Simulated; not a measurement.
# The perfect armchair MoS2 nanoribbon (N = 7, bare edges)

Aim: is the armchair MoS2 nanoribbon (N = 7, bare edges) a metal or a semiconductor?

Method: DFT PBE, plane waves, PAW; relaxation of a wire's period, in the first sound run; inputs show where later runs differ.

### 1. The structure

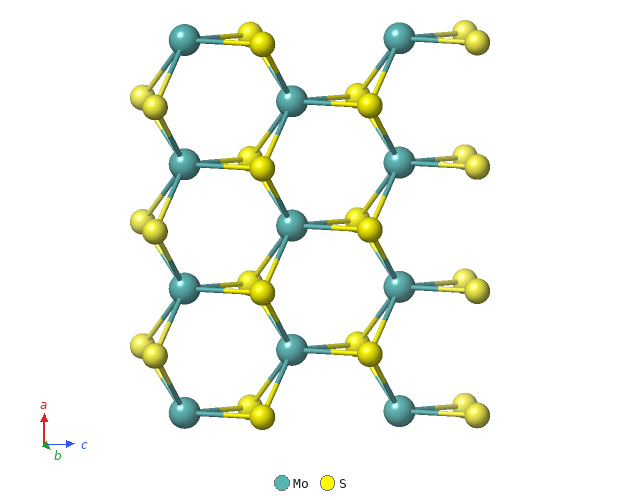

The starting structure, seen from the side, with the c axis across the page (molybdenum teal, sulfur yellow). Some periodic images of atoms are drawn too.

The cell holds 21 atoms: 7 Mo and 14 S. Cell: a = 16.540 Å, b = 10.120 Å, c = 5.508 Å, α = 90.0°, β = 90.0°, γ = 90.0°. Vacuum lies along a and b. The structure's axis is c.

### 2. The relaxed wire

Band widths follow the bond lengths, so the wire is relaxed first. The atoms and the third cell vector are free; the box across stays fixed as vacuum. Moments are seeded so that a magnetic state can form if it lies lower. A Fermi-Dirac smearing is set since the result may be a metal. The pressure printed is a third of the stress's trace over the whole box, vacuum included; only the stress along the axis is relaxed.

File input.yaml:

```yaml
crystal:
  lattice:
    - [16.54, 0.0, 0.0]
    - [0.0, 10.12, 0.0]
    - [0.0, 0.0, 5.5079215681]
  atoms:
    - { symbol: Mo, position: [0.211608222, 0.5, 0.0], spin: 0.3 }
    - { symbol: Mo, position: [0.403869407, 0.5, 0.0] }
    - { symbol: Mo, position: [0.596130593, 0.5, 0.0] }
    - { symbol: Mo, position: [0.788391778, 0.5, 0.0], spin: 0.3 }
    - { symbol: S, position: [0.211608222, 0.654150198, 0.333333333] }
    - { symbol: S, position: [0.211608222, 0.345849802, 0.333333333] }
    - { symbol: S, position: [0.403869407, 0.654150198, 0.333333333] }
    - { symbol: S, position: [0.403869407, 0.345849802, 0.333333333] }
    - { symbol: S, position: [0.596130593, 0.654150198, 0.333333333] }
    - { symbol: S, position: [0.596130593, 0.345849802, 0.333333333] }
    - { symbol: S, position: [0.788391778, 0.654150198, 0.333333333] }
    - { symbol: S, position: [0.788391778, 0.345849802, 0.333333333] }
    - { symbol: Mo, position: [0.307738815, 0.5, 0.5] }
    - { symbol: Mo, position: [0.5, 0.5, 0.5] }
    - { symbol: Mo, position: [0.692261185, 0.5, 0.5] }
    - { symbol: S, position: [0.307738815, 0.654150198, 0.833333333] }
    - { symbol: S, position: [0.307738815, 0.345849802, 0.833333333] }
    - { symbol: S, position: [0.5, 0.654150198, 0.833333333] }
    - { symbol: S, position: [0.5, 0.345849802, 0.833333333] }
    - { symbol: S, position: [0.692261185, 0.654150198, 0.833333333] }
    - { symbol: S, position: [0.692261185, 0.345849802, 0.833333333] }
magnetization:
  spin_polarized: true
kpoints:
  mp_grid: { grid: [1, 1, 15] }
scf:
  occupations: { method: fermi_dirac, width: 0.05 }
hamiltonian:
  xc: pbe
relax:
  cell: { fix: [a, b, alpha, beta, gamma] }
  max_steps: 60
```

Started as:

```console
$ dft run input.yaml --threads 4 --pin off --max-ram 16384MiB --backend cpu --events-out ev --progress --plain --runs-dir out
```

Numbers of over 12 decimals in the logs are rounded to 6 here.

Log:

```text
Engine: dft, aarch64-unknown-linux-gnu
Pseudopotentials: kind: paw
Pseudopotential: Mo, paw, valence charge 14, recommended cutoff 420 eV (normal), Mo.paw
Pseudopotential: S, paw, valence charge 6, recommended cutoff 420 eV (normal), S.paw
Functional definition: PBE
  parameter kappa = 0.804
  parameter beta = 0.066725
  exchange = pbe_x(kappa = kappa, mu = beta*pi^2/3)
  correlation = pbe_c(beta = beta)
Crystal: 21 atoms, lattice volume = 921.942 Å³
Basis set: ecut = 420 eV, 17997 PW (Γ), exchange–correlation on 240×144×80 points (8 copies of the dense FFT grid, shifted against one another)
Bands: 113, of which v1, the nominal top of the filled ones, is band 91 counted from 1 (90 counted from 0)
Symmetry: 4 space group operations
Space group: Pmm2 (ITA 25), of the structure as read, at distance tolerance 9.7e-5 Å
Magnetic group: BNS 25.57 (UNI 155), of the structure as read, at distance tolerance 9.7e-5 Å
k-points: 8 of 15 (time reversal used)
Non-local potential: Mo, projectors of the file, l = 0: 3, l = 1: 2, l = 2: 2, l = 3: 1
Non-local potential: S, projectors of the file, l = 0: 2, l = 1: 2, l = 2: 2
PAW form: soft (Blöchl's): semilocal exchange-correlation on the pseudo side does not see the compensation charge
PAW one-centre angular grid: Mo, 590 points (default); XC on 64 Gauss nodes
PAW one-centre angular grid: S, 110 points (default); XC on 64 Gauss nodes
Initial density: superposition of atomic densities (neutral atoms: chi_scale 0, normalization atom)
Starting moments: Σ|m| = 0.6 μB on 2 of 21 sites
Initial wavefunctions: pseudopotential atomic-orbital guess
Functional: x = pbe(κ = 0.804, μ = 0.219515), c = pbe(β = 0.066725)
SCF iter   1: F=—  HF=-47342.253343 eV  |F-HF|=—  |Δ(HF+E_count)|=         —  Δρ=2.97e-2 (↑2.97e-2 ↓2.89e-2)  dr2=5.49e1  dr2_m=8.64e-3  M=0.151 μB ∫|m|=0.544 μB  β_m=0.30  ethr=3.10e-3  ⟨swp⟩=8.3  Hψ=8099  notcnv=0
Mixer restart at iter 1: flushing history
preconditioner: auto → LDOS  [metal: Δε(μ)=0.054 eV  Ē_g=7.984 eV  σ=0.050 eV  W_gap=0.26  n_scr=142 (ndim 8)  ℏωp=13.7 eV  f_vac=0.496  D(μ)=2.75/eV (n_scr^D=8)]
spin=Collinear: LDOS preconditioning applied to the charge; magnetization (m = ρ↑ − ρ↓) channel mixes plain (no charge-response kernel on spin).
SCF iter   2: F=—  HF=-47332.569133 eV  |F-HF|=—  |Δ(HF+E_count)|=    9.68e0  Δρ=1.15e-2 (↑1.15e-2 ↓1.11e-2)  dr2=9.36e0  dr2_m=5.85e-3  M=0.031 μB ∫|m|=0.561 μB  β_m=0.32  ethr=3.10e-3  ⟨swp⟩=3.0  Hψ=4010  notcnv=0  defer=128
preconditioner: auto → Resta (q_TF=auto, 2.082 Å⁻¹)  ε∞=4.7  [insulator: Δε(μ)=0.256 eV  Ē_g=7.168 eV  σ=0.050 eV  W_gap=0.85  n_scr=142 (ndim 8)  ℏωp=13.7 eV  f_vac=0.503  D(μ)=0.73/eV (n_scr^D=0)  ε∞_Penn≈4.7  vacuum switching on, ρ_ref=3.7e-3 e/Å³]
spin=Collinear: Resta preconditioning applied to the charge; magnetization (m = ρ↑ − ρ↓) channel mixes plain (no charge-response kernel on spin).
SCF iter   3: F=—  HF=-47331.588893 eV  |F-HF|=—  |Δ(HF+E_count)|=   9.80e-1  Δρ=7.55e-3 (↑7.55e-3 ↓7.51e-3)  dr2=2.25e0  dr2_m=2.71e-3  M=0.059 μB ∫|m|=0.529 μB  β_m=0.42  ethr=3.10e-3  ⟨swp⟩=3.6  Hψ=3041  notcnv=0  defer=97
SCF iter   4: F=—  HF=-47331.158840 eV  |F-HF|=—  |Δ(HF+E_count)|=   4.30e-1  Δρ=3.71e-3 (↑3.68e-3 ↓3.71e-3)  dr2=6.89e-1  dr2_m=1.10e-3  M=0.050 μB ∫|m|=0.471 μB  β_m=0.49  ethr=1.23e-3  ⟨swp⟩=3.3  Hψ=2925  notcnv=0  defer=97
SCF iter   5: F=—  HF=-47331.133900 eV  |F-HF|=—  |Δ(HF+E_count)|=   2.49e-2  Δρ=2.21e-3 (↑2.21e-3 ↓2.19e-3)  dr2=4.21e-1  dr2_m=5.88e-4  M=0.034 μB ∫|m|=0.414 μB  β_m=0.43  ethr=3.79e-4  ⟨swp⟩=3.2  Hψ=3000  notcnv=0  defer=102
SCF iter   6: F=—  HF=-47331.101398 eV  |F-HF|=—  |Δ(HF+E_count)|=   3.25e-2  Δρ=8.09e-4 (↑7.61e-4 ↓8.09e-4)  dr2=3.28e-2  dr2_m=4.04e-4  M=0.036 μB ∫|m|=0.374 μB  β_m=0.49  ethr=2.32e-4  ⟨swp⟩=2.8  Hψ=2529  notcnv=0  defer=102
SCF iter   7: F=—  HF=-47331.105172 eV  |F-HF|=—  |Δ(HF+E_count)|=         —  Δρ=5.87e-4 (↑5.87e-4 ↓5.26e-4)  dr2=7.81e-3  dr2_m=1.58e-3  M=0.015 μB ∫|m|=0.235 μB  β_m=0.49  ethr=1.80e-5  ⟨swp⟩=2.2  Hψ=2725  notcnv=0  defer=102
SCF iter   8: F=—  HF=-47331.106082 eV  |F-HF|=—  |Δ(HF+E_count)|=   9.09e-4  Δρ=3.76e-4 (↑3.76e-4 ↓3.36e-4)  dr2=2.41e-3  dr2_m=7.75e-4  M=0.012 μB ∫|m|=0.187 μB  β_m=0.74  ethr=4.29e-6  ⟨swp⟩=1.9  Hψ=2160  notcnv=0  defer=102
SCF iter   9: F=—  HF=-47331.107455 eV  |F-HF|=—  |Δ(HF+E_count)|=   1.37e-3  Δρ=3.07e-4 (↑3.07e-4 ↓2.98e-4)  dr2=6.99e-3  dr2_m=1.57e-4  M=0.006 μB ∫|m|=0.097 μB  β_m=0.56  ethr=1.33e-6  ⟨swp⟩=2.4  Hψ=3392  notcnv=0  defer=102
SCF iter  10: F=—  HF=-47331.106807 eV  |F-HF|=—  |Δ(HF+E_count)|=   6.48e-4  Δρ=1.24e-4 (↑1.24e-4 ↓1.23e-4)  dr2=3.17e-4  dr2_m=8.44e-5  M=0.005 μB ∫|m|=0.077 μB  β_m=0.66  ethr=1.33e-6  ⟨swp⟩=2.0  Hψ=2544  notcnv=0  defer=102
SCF iter  11: F=—  HF=-47331.106870 eV  |F-HF|=—  |Δ(HF+E_count)|=   6.34e-5  Δρ=5.32e-5 (↑5.32e-5 ↓5.21e-5)  dr2=9.69e-6  dr2_m=2.13e-5  M=0.002 μB ∫|m|=0.040 μB  β_m=0.83  ethr=1.74e-7  ⟨swp⟩=2.0  Hψ=2860  notcnv=0  defer=102
SCF iter  12: F=—  HF=-47331.106924 eV  |F-HF|=—  |Δ(HF+E_count)|=   5.38e-5  Δρ=3.06e-5 (↑2.14e-5 ↓3.06e-5)  dr2=3.89e-5  dr2_m=3.50e-6  M=0.001 μB ∫|m|=0.016 μB  β_m=0.83  ethr=5.32e-9  ⟨swp⟩=3.0  Hψ=3738  notcnv=0  defer=102
SCF iter  13: F=—  HF=-47331.106927 eV  |F-HF|=—  |Δ(HF+E_count)|=   3.75e-6  Δρ=2.28e-5 (↑2.28e-5 ↓1.84e-5)  dr2=2.47e-5  dr2_m=1.17e-6  M=0.001 μB ∫|m|=0.009 μB  β_m=0.68  ethr=5.32e-9  ⟨swp⟩=2.5  Hψ=3398  notcnv=0  defer=102
SCF iter  14: F=—  HF=-47331.106927 eV  |F-HF|=—  |Δ(HF+E_count)|=   3.44e-8  Δρ=7.02e-6 (↑6.52e-6 ↓7.02e-6)  dr2=2.47e-6  dr2_m=2.30e-7  M=0.000 μB ∫|m|=0.004 μB  β_m=0.75  ethr=5.32e-9  ⟨swp⟩=2.0  Hψ=3229  notcnv=0  defer=102
SCF iter  15: F=—  HF=-47331.106928 eV  |F-HF|=—  |Δ(HF+E_count)|=   6.98e-7  Δρ=6.93e-6 (↑6.93e-6 ↓6.69e-6)  dr2=4.13e-6  dr2_m=8.85e-8  M=0.000 μB ∫|m|=0.002 μB  β_m=0.75  ethr=1.36e-9  ⟨swp⟩=2.0  Hψ=2591  notcnv=0  defer=102
SCF iter  16: F=—  HF=-47331.106928 eV  |F-HF|=—  |Δ(HF+E_count)|=   1.81e-7  Δρ=3.29e-6 (↑3.29e-6 ↓3.27e-6)  dr2=6.05e-7  dr2_m=4.06e-8  M=0.000 μB ∫|m|=0.001 μB  β_m=0.73  ethr=1.36e-9  ⟨swp⟩=2.0  Hψ=2515  notcnv=0  defer=102
SCF iter  17: F=—  HF=-47331.106928 eV  |F-HF|=—  |Δ(HF+E_count)|=   5.84e-9  Δρ=1.53e-6 (↑1.38e-6 ↓1.53e-6)  dr2=5.25e-8  dr2_m=1.23e-8  M=0.000 μB ∫|m|=0.001 μB  β_m=0.74  ethr=3.33e-10  ⟨swp⟩=2.0  Hψ=3138  notcnv=0  defer=102
SCF iter  18: F=—  HF=-47331.106928 eV  |F-HF|=—  |Δ(HF+E_count)|=   2.35e-8  Δρ=8.01e-7 (↑8.01e-7 ↓7.76e-7)  dr2=1.11e-8  dr2_m=3.98e-9  M=0.000 μB ∫|m|=0.000 μB  β_m=0.81  ethr=2.88e-11  ⟨swp⟩=2.1  Hψ=3324  notcnv=0  defer=102
[...]
Initial wavefunctions: pseudopotential atomic-orbital guess (no wavefunctions were taken with the density)
iter 1 solved again at ethr=1.45e-7 eV; its pass at ethr=3.10e-3 eV (dr2=2.63e-4 eV) is discarded
SCF iter   1: F=—  HF=-47331.831041 eV  |F-HF|=—  |Δ(HF+E_count)|=         —  Δρ=4.52e-6 (↑4.52e-6 ↓4.52e-6)  dr2=1.16e-7  dr2_m=1.81e-12  M=-0.000 μB ∫|m|=0.000 μB  β_m=0.65  ethr=1.45e-7  ⟨swp⟩=4.0  Hψ=14246  notcnv=0
eigensolver tolerance schedule: the retry pair's looser diagonalisation over-reported the residual by 2264.34 of it (diagonalisation noise at 0.12 of the residual, at the tolerance the schedule requests for it); recorded, not acted on — ethr = c·dr2/N_el stays at c = 1.0e-1
spin=Collinear: Resta preconditioning applied to the charge; magnetization (m = ρ↑ − ρ↓) channel mixes plain (no charge-response kernel on spin).
SCF iter   2: F=—  HF=-47331.831032 eV  |F-HF|=—  |Δ(HF+E_count)|=   9.15e-6  Δρ=1.60e-6 (↑1.60e-6 ↓1.60e-6)  dr2=2.40e-8  dr2_m=6.93e-13  M=-0.000 μB ∫|m|=0.000 μB  β_m=0.56  ethr=6.39e-11  ⟨swp⟩=3.2  Hψ=4782  notcnv=0
SCF iter   3: F=—  HF=-47331.831032 eV  |F-HF|=—  |Δ(HF+E_count)|=   1.23e-8  Δρ=8.63e-7 (↑8.61e-7 ↓8.63e-7)  dr2=2.96e-8  dr2_m=3.90e-13  M=-0.000 μB ∫|m|=0.000 μB  β_m=0.52  ethr=1.32e-11  ⟨swp⟩=2.0  Hψ=2512  notcnv=0
SCF iter   4: F=—  HF=-47331.831032 eV  |F-HF|=—  |Δ(HF+E_count)|=  3.35e-10  Δρ=2.88e-7 (↑2.88e-7 ↓2.88e-7)  dr2=2.40e-9  dr2_m=2.17e-13  M=-0.000 μB ∫|m|=0.000 μB  β_m=0.55  ethr=1.32e-11  ⟨swp⟩=2.0  Hψ=2442  notcnv=0
SCF iter   5: F=—  HF=-47331.831032 eV  |F-HF|=—  |Δ(HF+E_count)|=  4.73e-10  Δρ=9.08e-8 (↑9.08e-8 ↓9.07e-8)  dr2=2.98e-10  dr2_m=9.38e-14  M=-0.000 μB ∫|m|=0.000 μB  β_m=0.54  ethr=1.32e-12  ⟨swp⟩=2.0  Hψ=2476  notcnv=0
SCF iter   6: F=-47331.831032 eV  HF=-47331.831032 eV  |F-HF|=1.75e-10  |Δ(HF+E_count)|=  3.64e-11  Δρ=5.20e-8 (↑5.20e-8 ↓5.01e-8)  dr2=1.75e-10  dr2_m=3.99e-14  M=-0.000 μB ∫|m|=0.000 μB  ethr=1.00e-12  ⟨swp⟩=3.0  Hψ=6125  notcnv=0
the starting moments were not kept: the SCF closed with an absolute magnetisation of 1.6e-6 μB, where they sum to 0.6 μB in size (2 sites). That is at most 0.1 of that sum. Measured as dr2_m measures the in/out step, that magnetisation stands 9.5e-14 eV from none, at or under the dr2_threshold of 2.1e-10 eV: it is no larger than a step whose dr2_m would equal this threshold.
SCF 8 converged in 6 iterations: F = -47331.831032 eV  dr2 = 1.75e-10
relax step   8: F+E_penalty+E_count = -47331.83103229 eV  Δ(F+E_penalty+E_count) = +3.425e-4 eV  max|allowed force component| = 3.143e-3 eV/Å  Δτ_max = 0.0000 Å  P = +0.018 GPa  Ω = 913.823 Å³  fix = [a, b, alpha, beta, gamma]  reactions: a +0.005, b +0.047 GPa  stress off target by 1.40e-3 GPa on what of the cell is left free  SCF on the basis re-selected at this cell (its energy is not comparable with the rows above)  (6 SCF iters)
basis re-selected at this cell: Δ(F+E_penalty+E_count) = +3.425e-4 eV, ΔP = +0.000 GPa vs the last step (what re-selecting the basis moved, of the pressure what is left beyond the Pulay correction that the steps carried, after the strain that the cell walked since its last selection, with what the two solves' SCF thresholds leave and, on support functions, any second-order correction that the steps lacked; it is no m [...]
SCF converged after 6 iterations
Magnetization: -0.0000 μB (91.0000 up, 91.0000 down)
Absolute magnetization: 0.0000 μB (∫|ρ↑−ρ↓|, with the PAW one-centre terms)
Spin contamination: 0.0000 ħ² per cell (⟨S²⟩ above its minimum at these occupations)
Per-site moments (μB) at R_I (Å): [(-2.1430563927390364e-7, 0.943736), (5.570207095409508e-8, 0.992410), (5.570207095409497e-8, 0.992410), (-2.143056392739034e-7, 0.943736), (3.886017783856391e-8, 0.943736), (3.886017779727664e-8, 0.943736), (-6.618788835624823e-9, 0.994238), (-6.618788784873572e-9, 0.994238), (-6.618788835624831e-9, 0.994238), (-6.618788784873581e-9, 0.994238), (3.886017783856388e-8, 0.943736), (3.8 [...]
Free energy (F): -47331.831032 eV
Harris-Foulkes:  -47331.831032 eV  (|F-HF|=1.75e-10)
Internal energy: -47331.824820 eV  (E = F + TS)
E sigma→0 (E₀):  -47331.827926 eV
Entropy (-TS):   -0.006212 eV (-0.296 meV/atom)
Fermi energy:    1.375070 eV
--- Per-component energies (eV) ---
  E_band       = -2771.570480
  E_kinetic    = 4578.494075
  E_local      = -50576.605648  (includes V_loc(G=0)·N_el)
  E_nonlocal   = 1397.612677
  E_hartree    = 22861.756214
  E_xc         = -2639.053953
  E_vxc        = -2820.194967  (∫ρ·V_xc dr)
  E_paw        = -30811.439824  (= ΣΔE_a)
  E_vpaw       = -1074.389200  (= ΣTr[D̂ρ^β])
  E_aug_tail   = 0.000301  (compensation charges beyond the density's cutoff)
  E_ewald      = 7857.411337
  E_smearing   = -0.006212  (= −TS)
  E_closure    = 0.000000  (closes the sum)
  Σ components = -47331.831032   (vs F -47331.831032, Δ=0.00e0)
--- Forces (eV/Å), atoms counted from 1 ---
  atom   1  Mo     0.00258311    -0.00000000    -0.00064355
  atom   2  Mo    -0.00084747     0.00000000     0.00224707
  atom   3  Mo     0.00084747     0.00000000     0.00224707
  atom   4  Mo    -0.00258311    -0.00000000    -0.00064355
  atom   5  S     -0.00009885     0.00097479     0.00069589
  atom   6  S     -0.00009885    -0.00097479     0.00069589
  atom   7  S      0.00029470     0.00037614    -0.00038234
  atom   8  S      0.00029470    -0.00037614    -0.00038234
  atom   9  S     -0.00029470     0.00037614    -0.00038234
  atom  10  S     -0.00029470    -0.00037614    -0.00038234
  atom  11  S      0.00009885     0.00097479     0.00069589
  atom  12  S      0.00009885    -0.00097479     0.00069589
  atom  13  Mo    -0.00314299    -0.00000000    -0.00175355
  atom  14  Mo    -0.00000000     0.00000000     0.00004673
  atom  15  Mo     0.00314299    -0.00000000    -0.00175355
  atom  16  S     -0.00077595     0.00148530    -0.00009481
  atom  17  S     -0.00077595    -0.00148530    -0.00009481
  atom  18  S      0.00000000     0.00062251    -0.00031382
  atom  19  S      0.00000000    -0.00062251    -0.00031382
  atom  20  S      0.00077595     0.00148530    -0.00009481
  atom  21  S      0.00077595    -0.00148530    -0.00009481
  max |Σ_I F_I| component: 5.99e-6 eV/Å
--- Stress (GPa, compression-positive) ---
        0.005163      -0.000000      -0.000000
       -0.000000       0.047255       0.000000
       -0.000000       0.000000       0.001403
  P = ⅓ Tr σ = 0.0179 GPa (0.179 kbar)
--- Relaxed structure (7 steps of the walk, 7 accepted, 1 SCFs on fresh bases) ---
  F+E_penalty+E_count = -47331.83103229 eV   max|allowed force component| = 3.143e-3 eV/Å   (the final SCF, on the basis selected at the relaxed cell)
  cell:  # Å, volume = 913.8231 Å³
    - [16.54, 0, 0]
    - [0, 10.12, 0]
    - [0, 0, 5.459415]
  atoms:
    - { symbol: Mo, position: [0.221497, 0.5, 0.020940] }
    - { symbol: Mo, position: [0.403448, 0.5, -0.00516961] }
    - { symbol: Mo, position: [0.596552, 0.5, -0.00516961] }
    - { symbol: Mo, position: [0.778503, 0.5, 0.020940] }
    - { symbol: S, position: [0.205971, 0.653641, 0.324734] }
    - { symbol: S, position: [0.205971, 0.346359, 0.324734] }
    - { symbol: S, position: [0.401685, 0.652029, 0.334634] }
    - { symbol: S, position: [0.401685, 0.347971, 0.334634] }
    - { symbol: S, position: [0.598315, 0.652029, 0.334634] }
    - { symbol: S, position: [0.598315, 0.347971, 0.334634] }
    - { symbol: S, position: [0.794029, 0.653641, 0.324734] }
    - { symbol: S, position: [0.794029, 0.346359, 0.324734] }
    - { symbol: Mo, position: [0.302435, 0.5, 0.507786] }
    - { symbol: Mo, position: [0.5, 0.5, 0.499839] }
    - { symbol: Mo, position: [0.697565, 0.5, 0.507786] }
    - { symbol: S, position: [0.308079, 0.657834, 0.828959] }
    - { symbol: S, position: [0.308079, 0.342166, 0.828959] }
    - { symbol: S, position: [0.5, 0.654957, 0.833203] }
    - { symbol: S, position: [0.5, 0.345043, 0.833203] }
    - { symbol: S, position: [0.691921, 0.657834, 0.828959] }
    - { symbol: S, position: [0.691921, 0.342166, 0.828959] }
```

It took 9.7 min on 4 threads of Arm Neoverse V2, shared host; peak memory 2.7 GiB; 38 min of CPU time.

Relaxation path:

```
step  energy less that of the first step (eV)  largest force component (eV/Å)  pressure (GPa)  volume (Å³)
   1                                   0.0000                          1.8917           -1.06       921.94
   2                                  -0.6475                          0.7339            0.29       911.67
   3                                  -0.7055                          0.2647            0.03       913.14
   4                                  -0.7211                          0.1427            0.04       912.49
   5                                  -0.7240                          0.0327            0.00       914.09
   6                                  -0.7244                          0.0139            0.02       913.74
   7                                  -0.7244                          0.0032            0.02       913.82
  8*                                  -0.7241                          0.0031            0.02       913.82
```

Relaxation steps marked * repeat the geometry before them on a plane-wave basis chosen anew for their cell, so energy and pressure can jump there.

The run keeps the 4 symmetry operations that it works with, so distortions that break them were not tested.

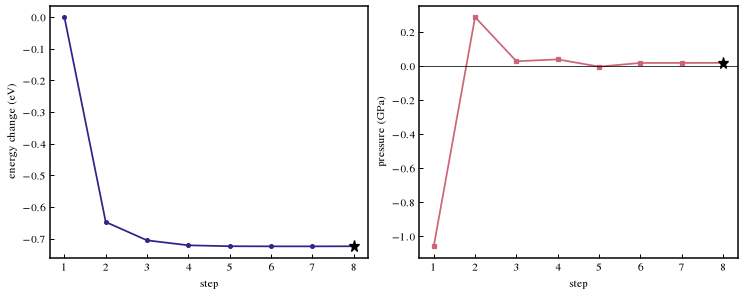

Energy and pressure along the relaxation. Stars mark steps on a basis chosen anew.

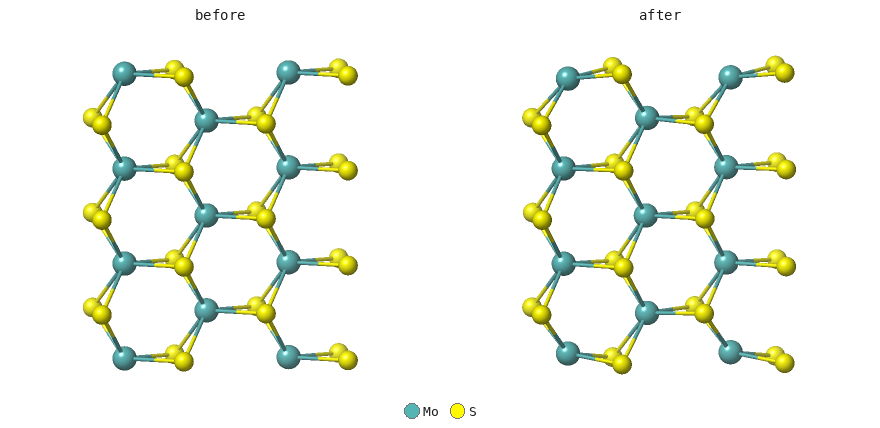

Before and after, at one scale.

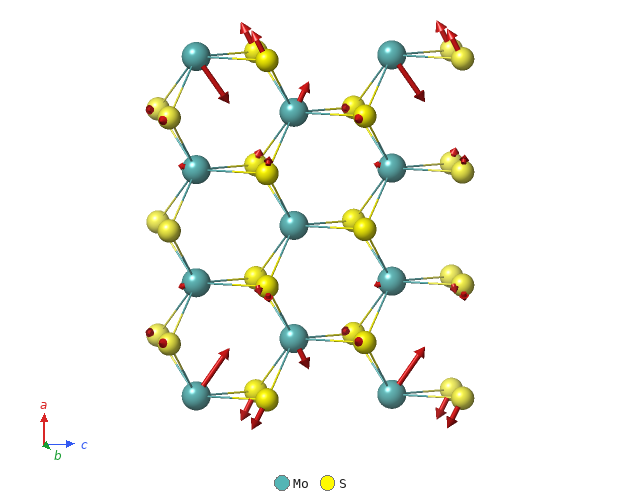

Displacements in the relaxation, exaggerated, measured against the changing cell; the longest in the cell stands for 0.20 Å. Some periodic images of atoms are drawn too.

```
cell as run  before  after  change
      c (Å)   5.508  5.459  -0.9 %
```

The atoms that moved most (Å, along periodic axes as changes of fractional coordinates times the final cell, across vacuum about the mean position):

```
atom      dx      dy      dz  length
 Mo4  -0.164   0.000   0.114   0.200
 Mo1   0.164   0.000   0.114   0.200
 S12   0.093   0.005  -0.047   0.105
 S11   0.093  -0.005  -0.047   0.105
  S6  -0.093   0.005  -0.047   0.105
  S5  -0.093  -0.005  -0.047   0.105
Mo13  -0.088   0.000   0.043   0.097
Mo15   0.088   0.000   0.043   0.097
```

This step gave:

* energy at zero smearing: -47331.8279 eV
* cell length along the wire: 5.459 Å

The cell's length comes to 5.459 Å with no moment.

[end of part 1 of 4]

[Logs are printed without paths, hosts, clocks, repeated set-up lines and the standing remarks that a program may print on its own settings, such as how far it seeks lower states.]

[Hosts, paths, dates, database ids (printed as entryN), source tags and the programs' standing remarks are cut or masked in the printed files.]
